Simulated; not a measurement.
## Single-point calculation of AlCo

AlCo (slab, 6 atoms in the cell), computed with DFT, PBE, all-electron PAW with datasets made for the crystal, scalar-relativistic, no spin polarisation.

It belongs to a series of runs on one base structure; here: crystal datasets. Figures and captions count atoms from 1; the log counts them from 0 in places.

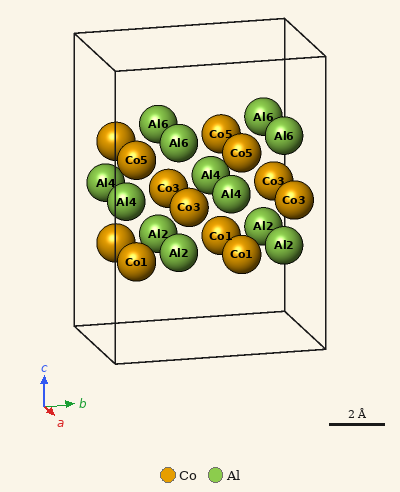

Fig. 1: The structure as given in the input (spheres-only view of the 2 × 2 repeat of the cell, with the vacuum cut short, seen slightly off an axis; atoms are numbered from 1 in the order of the input).

**The input**
```yaml
crystal:
  lattice:
    - [2.8528193273, 0.0, 0.0]
    - [0.0, 4.0344957836, 0.0]
    - [0.0, 0.0, 20.0345]
  atoms:
    - { symbol: Co, position: [0.75, 0.25, 0.4030533657] }
    - { symbol: Al, position: [0.25, 0.75, 0.3953038504] }
    - { symbol: Co, position: [0.75, 0.75, 0.4999999953] }
    - { symbol: Al, position: [0.25, 0.25, 0.5000000046] }
    - { symbol: Co, position: [0.75, 0.25, 0.5969466386] }
    - { symbol: Al, position: [0.25, 0.75, 0.6046961452] }
kpoints:
  mp_grid: { grid: [13, 9, 1] }
scf:
  occupations: { method: fermi_dirac, width: 0.1 }
hamiltonian:
  xc: pbe
  pseudopotentials: { kind: all_electron, datasets: crystal }
output:
  forces: true
  stress: true
  eigenvalues: true
efield:
  axis: 3
  amplitude: 0
  dipole_correction: true
```

Machine: 3 threads of Intel Xeon (Sapphire Rapids), 64 GiB of memory available, shared host.

Command:
```bash
dft run input.yaml --threads 3 --pin off --max-ram 9216MiB --backend cpu --events-out ev --progress --plain --runs-dir out
```

**Log**
```
hamiltonian.pseudopotentials.datasets: crystal makes datasets for this crystal and solves the spheres of its atoms anew in each pass: cutoff 240.0 eV, the density's 1200.0 eV; recipe d58bd3571fc0.33, for an error of 0.50 meV an atom under PBE, 3.0 meV for the cell; an energy difference from a run of another recipe may be off by several times the error for the cell, under r2SCAN by more, where some 0.1 meV an atom stays at smaller errors; Al in spheres of 1.032 Å, 3 of its electrons in bands, 8 on its site; Co in spheres of 1.376 Å, 9 of its electrons in bands, 8 on its site; only band paths and densities of states list, in semicore columns, the levels of the semicore shells that are solved separately: 2s of Al, 2p of Al, 3s of Co, 3p of Co
band count auto-derived: 31 (N_el = 36.0; filled up to band 18; 24 by the electrons, moments and atoms)
Engine: dft, x86_64-unknown-linux-gnu
Pseudopotentials: kind: all_electron
Pseudopotential: Co, paw, valence charge 17, recommended cutoff 240 eV (normal), crystal/all_electron/pbe/scalar/gaussian/Co, Koelling and Harmon's equation, gaussian nucleus
Pseudopotential: Al, paw, valence charge 11, recommended cutoff 240 eV (normal), crystal/all_electron/pbe/scalar/gaussian/Al, Koelling and Harmon's equation, gaussian nucleus
Functional definition: PBE
  parameter kappa = 0.804
  parameter beta = 0.06672455060314922
  exchange = pbe_x(kappa = kappa, mu = beta*pi^2/3)
  correlation = pbe_c(beta = beta)
Crystal: 6 atoms, lattice volume = 230.591 Å³
Basis set: ecut = 240 eV, 1951 PW (Γ), exchange–correlation on 36×48×240 points (8 copies of the dense FFT grid, shifted against one another)
Bands: 31, of which v1, the nominal top of the filled ones, is band 18 counted from 1 (17 counted from 0)
Symmetry: 4 space group operations
k-points: 35 of 117
Non-local potential: Co, projectors of the file, l = 0: 1, l = 1: 1, l = 2: 2
Non-local potential: Al, projectors of the file, l = 0: 1, l = 1: 1
PAW form: soft (Blöchl's): semilocal exchange-correlation on the pseudo side does not see the compensation charge
PAW one-centre angular grid: Co, 590 points (default); XC on its mesh's 1933 points in the sphere
PAW one-centre angular grid: Al, 110 points (default); XC on its mesh's 1909 points in the sphere
Initial density: superposition of atomic densities (neutral atoms: chi_scale 0, normalization atom)
Initial wavefunctions: pseudopotential atomic-orbital guess
Functional: x = pbe(κ = 0.804, μ = 0.2195149727645171), c = pbe(β = 0.06672455060314922)
iter 1 solved again at ethr=7.34e-2 eV; its pass at ethr=1.00e-1 eV (dr2=2.64e1 eV) is discarded
SCF iter   1: F=—  HF=-133580.474156 eV  |F-HF|=—  |Δ(HF+E_count)|=         —  Δρ=1.03e-1  dr2=2.95e1  ethr=7.34e-2  p=0.000 e·Å  D=2.91e-12 V/Å  ΔV_dip=-0.00 eV  dr2_dipole=2.16e-11  V_vac-E_F(+/−)=6.37/6.37 eV  ⟨swp⟩=2.2  Hψ=6330  notcnv=0
efield: sawtooth ramp at fractional position 0.9500 (placed from the atoms, in the widest stretch of the axis that holds none; the zero of the levels goes with the place), width 0.1000; the density the first Hamiltonian is built on has a dipole p = 0.000 e·Å; the dipole correction subtracts the counter field D = 2.91e-12 V/Å, which shifts the + side's vacuum level by -0.00 eV against the − side's; the planar-averaged density in the ramp window peaks in size at 7.3e-6 e/Å³
preconditioner: auto → LDOS  [metal: Δε(μ)=0.032 eV  Ē_g=7.033 eV  σ=0.100 eV  W_gap=0.08  n_scr=30 (ndim 8)  ℏωp=14.7 eV  f_vac=0.561  D(μ)=5.61/eV (n_scr^D=30)  β→1.0]
SCF iter   2: F=—  HF=-133602.525933 eV  |F-HF|=—  |Δ(HF+E_count)|=    2.21e1  Δρ=2.07e-1  dr2=1.09e2  ethr=7.34e-2  p=0.000 e·Å  D=1.50e-4 V/Å  ΔV_dip=-0.00 eV  dr2_dipole=2.34e-6  V_vac-E_F(+/−)=5.03/5.03 eV  ⟨swp⟩=6.3  Hψ=3655  notcnv=0  defer=16  recentre
SCF iter   3: F=—  HF=-133579.857477 eV  |F-HF|=—  |Δ(HF+E_count)|=    2.27e1  Δρ=1.53e-1  dr2=9.14e1  ethr=7.34e-2  p=-0.000 e·Å  D=-4.57e-6 V/Å  ΔV_dip=0.00 eV  dr2_dipole=9.03e-8  V_vac-E_F(+/−)=4.51/4.51 eV  ⟨swp⟩=4.3  Hψ=3289  notcnv=0  defer=2
iter 4 solved again at ethr=1.54e-3 eV; its pass at ethr=7.34e-2 eV (dr2=5.54e-1 eV) is discarded
SCF iter   4: F=—  HF=-133575.894326 eV  |F-HF|=—  |Δ(HF+E_count)|=    3.96e0  Δρ=1.41e-2  dr2=4.73e-1  ethr=1.54e-3  p=0.000 e·Å  D=2.74e-5 V/Å  ΔV_dip=-0.00 eV  dr2_dipole=2.14e-7  V_vac-E_F(+/−)=5.38/5.38 eV  ⟨swp⟩=4.3  Hψ=4694  notcnv=0  defer=5
eigensolver tolerance schedule: the retry pair's looser diagonalisation over-reported the residual by 0.17 of it (diagonalisation noise at 0.18 of the residual, at the tolerance the schedule requests for it); recorded, not acted on — ethr = c·dr2/N_el stays at c = 1.0e-1
SCF iter   5: F=—  HF=-133575.829596 eV  |F-HF|=—  |Δ(HF+E_count)|=   6.47e-2  Δρ=9.13e-3  dr2=2.47e-1  ethr=1.31e-3  p=0.000 e·Å  D=1.65e-5 V/Å  ΔV_dip=-0.00 eV  dr2_dipole=2.90e-8  V_vac-E_F(+/−)=5.06/5.06 eV  ⟨swp⟩=3.9  Hψ=2462  notcnv=0  defer=9
SCF iter   6: F=—  HF=-133575.815076 eV  |F-HF|=—  |Δ(HF+E_count)|=   1.45e-2  Δρ=4.64e-3  dr2=6.89e-2  ethr=6.87e-4  p=0.000 e·Å  D=8.74e-6 V/Å  ΔV_dip=-0.00 eV  dr2_dipole=2.92e-10  V_vac-E_F(+/−)=4.98/4.98 eV  ⟨swp⟩=2.1  Hψ=2351  notcnv=0  defer=3
SCF iter   7: F=—  HF=-133575.811352 eV  |F-HF|=—  |Δ(HF+E_count)|=   3.72e-3  Δρ=1.77e-3  dr2=1.30e-2  ethr=1.91e-4  p=0.000 e·Å  D=1.97e-6 V/Å  ΔV_dip=-0.00 eV  dr2_dipole=1.09e-8  V_vac-E_F(+/−)=4.90/4.90 eV  ⟨swp⟩=2.2  Hψ=1864  notcnv=0  defer=3
SCF iter   8: F=—  HF=-133575.815504 eV  |F-HF|=—  |Δ(HF+E_count)|=   4.15e-3  Δρ=2.83e-4  dr2=5.78e-4  ethr=3.62e-5  p=0.000 e·Å  D=5.31e-7 V/Å  ΔV_dip=-0.00 eV  dr2_dipole=4.44e-9  V_vac-E_F(+/−)=4.86/4.86 eV  ⟨swp⟩=2.4  Hψ=2417  notcnv=0  defer=3
SCF iter   9: F=—  HF=-133575.815541 eV  |F-HF|=—  |Δ(HF+E_count)|=   3.74e-5  Δρ=1.73e-4  dr2=1.84e-4  ethr=1.61e-6  p=0.000 e·Å  D=4.35e-7 V/Å  ΔV_dip=-0.00 eV  dr2_dipole=5.91e-14  V_vac-E_F(+/−)=4.84/4.84 eV  ⟨swp⟩=2.3  Hψ=2358  notcnv=0  defer=2
SCF iter  10: F=—  HF=-133575.815591 eV  |F-HF|=—  |Δ(HF+E_count)|=   4.98e-5  Δρ=4.36e-4  dr2=6.20e-4  ethr=5.11e-7  p=0.000 e·Å  D=5.52e-7 V/Å  ΔV_dip=-0.00 eV  dr2_dipole=5.46e-9  V_vac-E_F(+/−)=4.83/4.83 eV  ⟨swp⟩=2.9  Hψ=1873  notcnv=0  defer=2  recentre
SCF iter  11: F=—  HF=-133575.815550 eV  |F-HF|=—  |Δ(HF+E_count)|=   4.12e-5  Δρ=6.69e-5  dr2=2.67e-5  ethr=5.11e-7  p=0.000 e·Å  D=3.21e-7 V/Å  ΔV_dip=-0.00 eV  dr2_dipole=1.24e-9  V_vac-E_F(+/−)=4.83/4.83 eV  ⟨swp⟩=2.0  Hψ=1784  notcnv=0
SCF iter  12: F=—  HF=-133575.815549 eV  |F-HF|=—  |Δ(HF+E_count)|=   6.94e-7  Δρ=3.99e-5  dr2=5.60e-6  ethr=7.41e-8  p=0.000 e·Å  D=1.13e-7 V/Å  ΔV_dip=-0.00 eV  dr2_dipole=3.61e-10  V_vac-E_F(+/−)=4.82/4.82 eV  ⟨swp⟩=2.1  Hψ=1778  notcnv=0
SCF iter  13: F=—  HF=-133575.815550 eV  |F-HF|=—  |Δ(HF+E_count)|=   5.71e-7  Δρ=1.86e-5  dr2=1.15e-6  ethr=1.56e-8  p=-0.000 e·Å  D=-7.21e-8 V/Å  ΔV_dip=0.00 eV  dr2_dipole=1.93e-10  V_vac-E_F(+/−)=4.82/4.82 eV  ⟨swp⟩=2.1  Hψ=1785  notcnv=0
SCF iter  14: F=—  HF=-133575.815550 eV  |F-HF|=—  |Δ(HF+E_count)|=   1.40e-7  Δρ=6.72e-6  dr2=1.40e-7  ethr=3.21e-9  p=-0.000 e·Å  D=-1.12e-7 V/Å  ΔV_dip=0.00 eV  dr2_dipole=8.15e-10  V_vac-E_F(+/−)=4.82/4.82 eV  ⟨swp⟩=2.4  Hψ=1796  notcnv=0
SCF iter  15: F=-133575.815550 eV  HF=-133575.815550 eV  |F-HF|=9.10e-8  |Δ(HF+E_count)|=   1.30e-8  Δρ=4.71e-6  dr2=8.12e-8  ethr=3.90e-10  p=-0.000 e·Å  D=-3.10e-8 V/Å  ΔV_dip=0.00 eV  dr2_dipole=8.64e-11  V_vac-E_F(+/−)=4.82/4.82 eV  ⟨swp⟩=3.0  Hψ=1931  notcnv=0
SCF 1 converged in 15 iterations: F = -133575.815548 eV  dr2 = 8.12e-8
  Residual-converged pass: ⟨swp⟩=3.9  Hψ=2511  notcnv=0  max |occ|·‖R‖ = 6.6e-6 eV (tolerance 6.7e-6 eV)  dr2=8.32e-8  dr2_onsite=4.47e-8  max |Δocc| = 3.0e-9
  greatest PAW one-centre occupation: 0.855 electrons in one spin orbital (limit 2), on the Co atom at site 2 (counted from 0), in its partial waves of l = 2
```

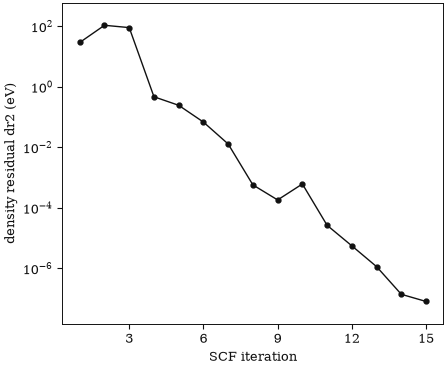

Fig. 2: Convergence of the self-consistent field: density residual dr2 against the SCF iteration. The residual falls unevenly and jumps up by a factor of two or more 2 times on the way down.

```
SCF converged after 15 iterations
Free energy (F): -133575.815548 eV
Harris-Foulkes:  -133575.815548 eV  (|F-HF|=9.10e-8)
Internal energy: -133575.635520 eV  (E = F + TS)
E sigma→0 (E₀):  -133575.725534 eV
Entropy (-TS):   -0.180029 eV (-30.005 meV/atom)
Past the cutoff: the bands carry plane waves up to 1.75 times it, of which those up to 1.5 times it add -0.000504 eV an atom, each by itself; the spheres take 0.000237 eV an atom off the energy for waves past 1.75 times it
By the cutoff:   a pressure is off by up to 0.006 GPa (1.2 times the spheres' own share and the shells' term, over an atom's volume, and 0.004 GPa: a bound that held against runs at twice the plane waves)
Past the cutoffs: a stress includes 0.0013 GPa for waves and charges beyond them, in addition to the slope of what the spheres take
In the spheres:  the bands' charges fall short by 1.8e-6 e at most (sound up to 1e-3), those of shells solved beside the bands by 1.2e-9 e (sound up to 5e-4)
Fermi energy:    1.441785 eV
Dipole field:    D = 0.000012 V/Å  (p = 0.000015 e·Å, saw-weighted, corrected)
Work function:   Φ+ = 4.8180 eV   Φ− = 4.8183 eV
Levels:          The Fermi level and band energies are counted from a zero that moves with the ramp; work functions are not
--- Per-component energies (eV) ---
  E_band       = -29.879762
  E_kinetic    = 278.492186
  E_local      = -100133.108993  (includes V_loc(G=0)·N_el)
  E_nonlocal   = 275.743786
  E_hartree    = 49636.066911
  E_xc         = -184.351992
  E_vxc        = -224.127253  (∫ρ·V_xc dr)
  E_paw        = -142916.724600  (= ΣΔE_a)
  E_vpaw       = -22515.538424  (= ΣTr[D̂ρ^β])
  E_efield     = 0.000000  (sawtooth field / dipole correction)
  E_vefield    = 0.000000  (∫n·V_field dr)
  E_ewald      = 36451.685565
  E_smearing   = -0.180029  (= −TS)
  E_closure    = 23016.561616  (closes the sum)
  Σ components = -133575.815548   (vs F -133575.815548, Δ=0.00e0)
  The terms above E_closure are by the made datasets' own strengths, without shells solved beside the bands.
--- Forces (eV/Å), atoms counted from 1 ---
  atom   1  Co     0.00000000     0.00000000     0.00464027
  atom   2  Al     0.00000000     0.00000000     0.00132292
  atom   3  Co     0.00000000     0.00000000    -0.00001348
  atom   4  Al     0.00000000     0.00000000    -0.00000577
  atom   5  Co     0.00000000     0.00000000    -0.00465742
  atom   6  Al     0.00000000     0.00000000    -0.00132267
  max |Σ_I F_I| component: 3.62e-5 eV/Å
--- Stress (GPa, compression-positive) ---
       -3.506866       0.000000       0.000000
        0.000000      -2.058234       0.000000
        0.000000       0.000000      -0.016364
  P = ⅓ Tr σ = -1.8605 GPa (-18.605 kbar)
  It holds what live shells' own plane waves past their cutoff add
--- Band table (eV; the first three rows and the last of 35) ---
  k-point 0: bands = ["-8.3909", "-6.3154", "-3.9316", "-1.4194", "-0.9613", "-0.8981", "-0.8249", "-0.8168", "0.1494", "0.2074", "0.4783", "0.4865", "0.5734", "0.8203", "0.8858", "0.9520", "1.0327", "1.0361", "1.1270", "1.1700", "3.3263", "4.9515", "5.4028", "5.7795", "5.9373", "5.9534", "6.4790", "7.5605"]
  k-point 1: bands = ["-8.2750", "-6.2042", "-3.8806", "-1.9769", "-1.2918", "-0.8515", "-0.7322", "-0.4973", "0.0591", "0.1684", "0.4665", "0.4985", "0.5431", "0.8433", "0.8568", "0.9714", "1.0578", "1.0655", "1.1068", "1.1315", "2.8481", "5.0894", "5.3130", "5.7925", "5.9879", "6.5978", "6.6366", "7.9776"]
  k-point 2: bands = ["-7.9303", "-5.8751", "-3.9260", "-2.7099", "-1.9042", "-0.8451", "-0.6276", "-0.3298", "-0.1017", "0.1338", "0.4203", "0.4806", "0.5116", "0.7681", "0.8026", "0.8905", "1.1243", "1.1260", "1.1396", "1.2074", "2.4310", "3.9941", "5.6166", "6.3115", "6.4969", "6.8771", "7.2197", "8.3441"]
  k-point 34: bands = ["-3.6995", "-3.0708", "-2.8479", "-2.2174", "-1.6114", "-0.9960", "-0.6727", "-0.2716", "-0.2265", "0.1292", "0.2524", "0.4840", "0.5525", "0.6509", "0.7094", "0.7403", "0.9278", "1.2905", "1.5667", "2.0820", "2.1498", "4.2635", "4.3143", "4.5600", "5.3222", "6.0563", "6.7699", "7.0835"]
```

**Summary**

- outcome: converged
- electrons in bands (core shells apart): 36
- free energy: −133575.8155 eV
- Fermi energy: 1.442 eV
- largest force (length of the vector): 0.005 eV/Å
- wall time: 24 s (CPU time 67 s)
- peak memory: 1.2 GiB

**Remarks**

The run has no spin polarisation, so a magnetic state may lie lower.
